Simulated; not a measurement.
# Y/WTe₂/Y, plane by plane

A film of WTe₂ between Y on both sides, with empty space beyond the electrodes. The atoms were relaxed with PBE with D3(BJ) dispersion.

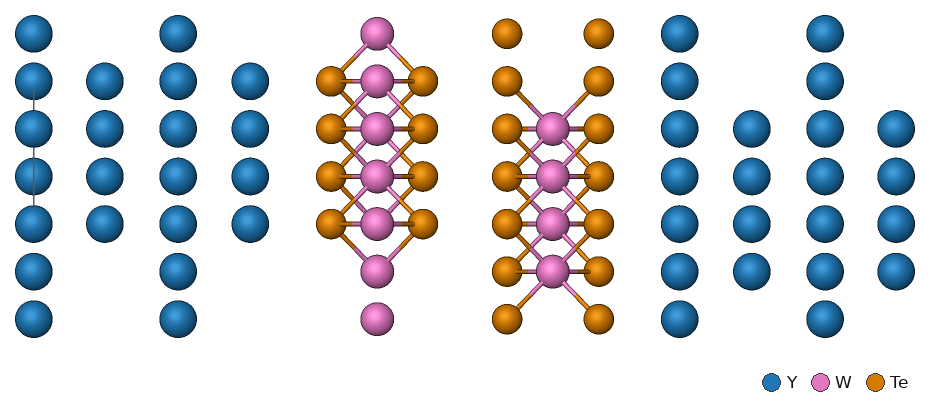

Left to right the picture shows four planes of Y, six planes that each hold W or Te, and four planes of Y. From its first to its last plane the WTe₂ film measures 10.30 Å. On both sides the electrode's nearest plane stands 3.11 Å away. To share one net in the plane, the materials are stretched (+) or compressed (−) along the interface: WTe₂ by +4.0 %.

| plane | atoms | distance to the next (Å) |
| --- | --- | --- |
| 1 | 1 Y | 2.74 |
| 2 | 1 Y | 2.82 |
| 3 | 1 Y | 2.78 |
| 4 | 1 Y | 3.11 |
| 5 | 1 Te | 1.77 |
| 6 | 1 W | 1.76 |
| 7 | 1 Te | 3.24 |
| 8 | 1 Te | 1.76 |
| 9 | 1 W | 1.77 |
| 10 | 1 Te | 3.11 |
| 11 | 1 Y | 2.78 |
| 12 | 1 Y | 2.82 |
| 13 | 1 Y | 2.74 |
| 14 | 1 Y |  |

Run time: 58 s on 4 threads of Arm Neoverse V2, shared host (relaxation of atoms, PBE+D3(BJ), Y4Te2W, 14 atoms, k-mesh 8×8×1, cutoff 420 eV).
